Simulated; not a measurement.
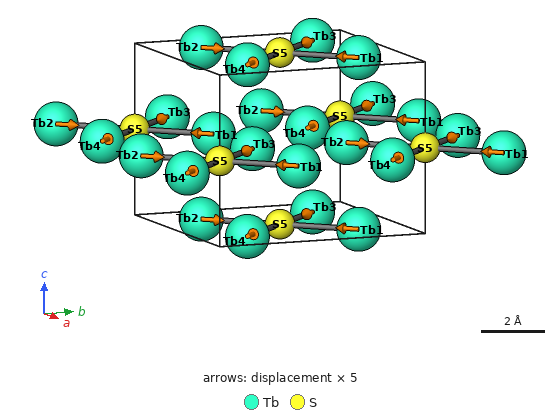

This is a relaxation of solid Tb4S (a generated structure, set up in I4/mmm) (coarse preliminary run). The starting structure is drawn; orange arrows show the displacements (the part carried along by the change of the cell is left out), 5 times their true length.

Style: ball-and-stick. Shown: the conventional cell (2 times the calculation's cell), slightly off an axis. Lengths and directions refer to the drawn axes.

All numbers below come from an electronic-structure code, DFT PBE, scalar-relativistic, plane waves, PAW; 4f electrons in the core of a trivalent norm-conserving potential. (plane-wave cutoff 690 eV; k-point mesh 4 × 4 × 4; occupations gaussian; smearing width 0.1 eV; no spin polarisation; cell and atoms relaxed; force threshold 0.04 eV/Å; at most 70 steps)

**Which element moves most?**

Terbium: up to 0.17 Å, against 0.00 Å for sulfur.

**What happened in the run?**

The energy falls by 257 meV per atom in 6 accepted moves (8 points after the start). Largest force component: 0.41 eV/Å at the start, 0.0064 eV/Å at the end. The pressure goes from 3.47 to 0.07 GPa. At 2 points the geometry stayed and the basis and grid were re-selected for the new cell (energy shift of 6.8 meV per atom at most each time). The largest moves relative to the cell, 0.17 Å, are those of Tb1, Tb2, Tb3 and Tb4. Tb3 goes along [1 −1 0]. S stays in place. Cell: a = b 7.167 → 7.183 Å (+0.2 %), c 5.603 → 6.598 Å (+17.8 %). Volume +18.3 %. Among the contacts that change: Tb1–Tb2 2.834 → 3.300 Å, Tb1–Tb3 3.282 → 3.526 Å, Tb1–S5 2.747 → 2.586 Å. The space group stays I4/mmm (No. 139). The run took 59 s on 1 thread of Arm Neoverse V2 (shared host), peak memory 0.5 GiB.
